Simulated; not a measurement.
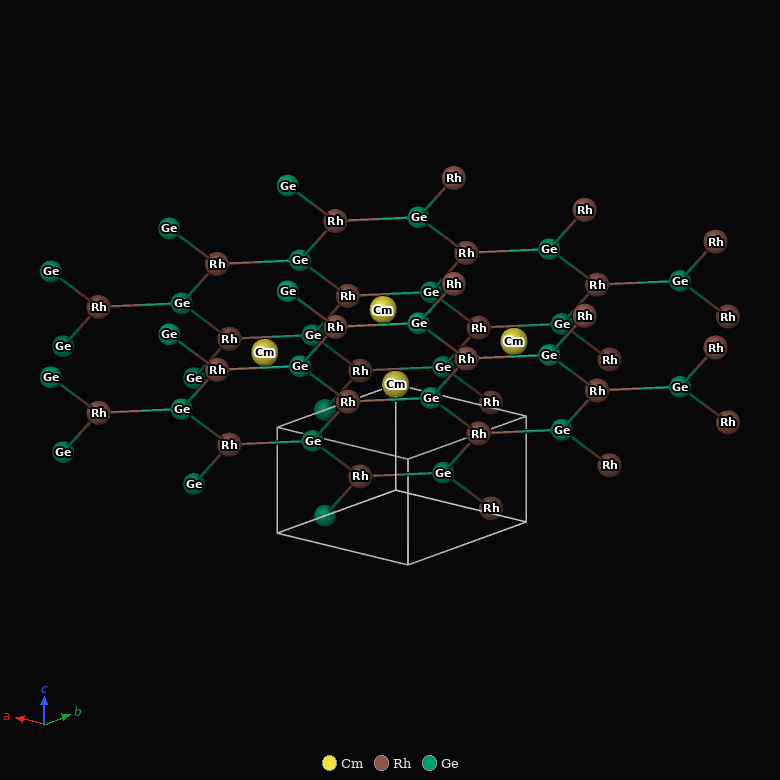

The compound is CmGeRh (space group P-6m2, No. 187), taken as coordinates from a relaxation at fixed volume with the program, DFT PBEsol, scalar-relativistic, plane waves, PAW; the starting structure was generated, so it need not be a known form of this composition.

Bonds are taken as Ge–Rh below 2.8 Å; Cm is left out of the net, as the electropositive filling of the structure. Simplification: prune 0- and 1-connected atoms, fold 2-connected ones into links.

**What kind of net remains, and which atoms are its nodes?**

A uninodal 3-connected, two-periodic (layers) net: Rh and Ge are 3-connected nodes.

**Does the net have a name?**

It is the hcb net, known from graphene.

**How do the layers lie?**

The layers lie parallel to (001).

**How many nodes does the smallest cycle have?**

Six.

Timing: the PBEsol fixed-volume relaxation behind this (3 atoms in its input) took 73 s on 4 threads (processor not recorded). The program was a development build.
